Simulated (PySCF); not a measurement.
C$_{5}$H$_{6}$N$_{2}$OS

The calculation's input:

```
{"job": {"kind": "nmr", "xc": "PBE0", "basis": "pcSseg-1", "solvent": "chloroform", "every": 1, "pop": false}, "charge": 0, "multiplicity": 1}
C      2.390944     0.587966    -0.271179
C      1.667222    -0.145370    -1.084790
S      0.958618    -1.738343    -0.502392
O      1.309502    -1.689291     0.930866
C     -0.540542    -0.713803    -0.403778
N     -1.322427    -0.272662    -1.354319
C     -2.258782     0.484398    -0.723462
C     -2.033497     0.486689     0.625899
N     -0.931117    -0.292249     0.816301
H      2.775415     1.556019    -0.542252
H      2.604887     0.227083     0.723389
H      1.397380     0.104219    -2.096225
H     -3.028822     0.976302    -1.282345
H     -2.551402     0.959519     1.433878
H     -0.443860    -0.530187     1.667939
```

Run with:

```sh
OMP_NUM_THREADS=1 python ens_run.py task.json out
```

Geometry: GFN2-xTB, coordinate held.

These are results of PBE0/pcSseg-1, SCF density, in a chloroform solvent model, non-relativistic in PySCF 2.14.0, not measurements.

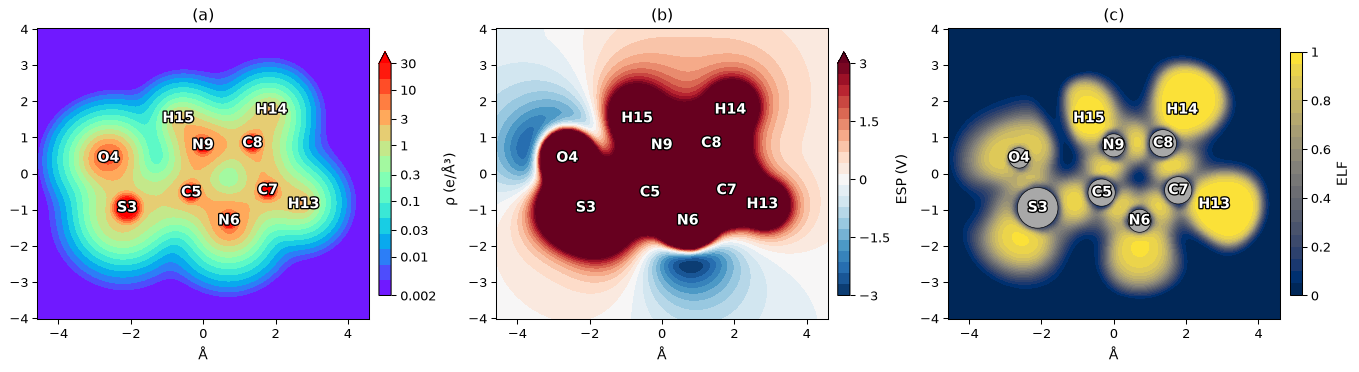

Figure 1. (a) electron density; (b) molecular electrostatic potential; (c) ELF on the plane of atoms C5, N9 and C8. Grey discs cover the atomic cores in the ELF map.

**Read the bonding off the picture.**

- Atoms in the plane: S, O, C, N and H.
- C–N (1.31 Å): ρ at the midpoint is about 2.6 e/Å³; the ELF peaks at about 0.90 between the atoms, as expected for a covalent bond.
- S–O (1.48 Å): ρ at the midpoint is about 2.1 e/Å³; the ELF peaks at about 0.80 between the atoms (a short, strongly polar bond).
- C–S (1.82 Å): ρ is about 1.3 e/Å³ halfway; the ELF peaks at about 0.95 between the atoms (localised, covalent bonding).
- N–H (1.01 Å): ρ at the midpoint is about 3 e/Å³; the ELF climbs to about 1 towards the hydrogen, as it does in any bond to H (a covalent bond by its length).
- C–N (1.35 Å): ρ is about 2.4 e/Å³ halfway; the ELF peaks at about 0.90 between the atoms; a covalent bond.
- The ELF also peaks beside N6, S3 and O4, away from the bonds: lone-pair regions.
- In this plane, outside the dense part of the molecule, the potential is most negative (−3.0 V) near N6.

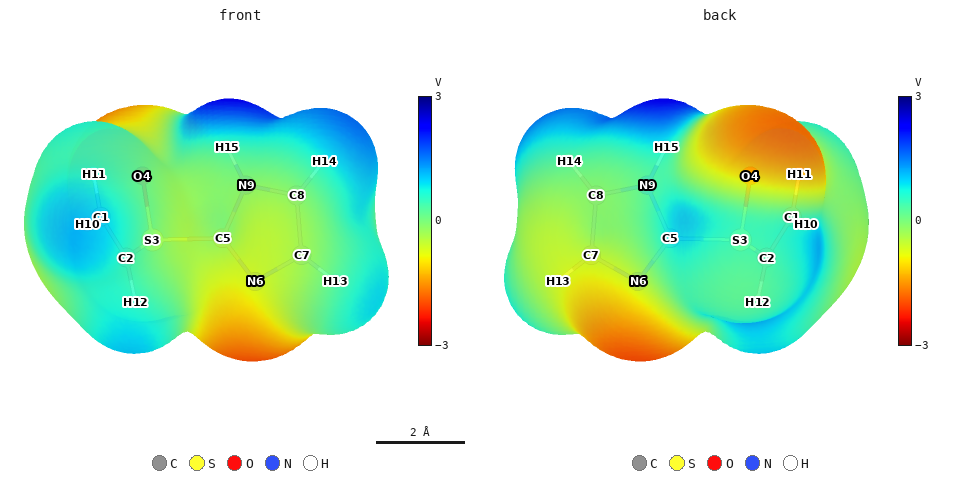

Figure 2. The electrostatic potential painted on the density surface at 0.002 e/bohr³, seen from the front and from behind; red is negative and blue positive.

**Describe the electrostatic potential map.**

The most negative region (about −2.0 V) lies over N6, the most positive (about +2.2 V) over H15. N6 is a likely acceptor of a hydrogen bond.

**What dipole moment does the calculation give?**

Its dipole moment is 2.14 D.

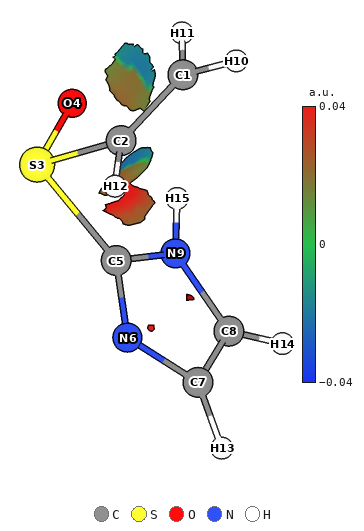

Figure 3. Non-covalent interaction (NCI) plot: the surface where the reduced density gradient is 0.5, for densities under 0.05 a.u., coloured by sign(λ₂)ρ; seen at an oblique angle.

**Which non-covalent interactions does the plot reveal?**

H15···O4 (2.2 Å): a hydrogen bond (blue, attractive); between H11 and C1 on one side and O4 on the other: a weak contact, attractive (blue-green) on one side and crowded (olive to red) on the other; near C2, C5 and S3: mostly steric crowding (olive to red).

Cost: the PBE0/pcSseg-1 NMR shielding run behind this (15 atoms in its input) needed 24 s of wall time on one thread of Intel Xeon 6975P-C, with a peak memory of 0.9 GiB. The host was shared, so the time is rough.
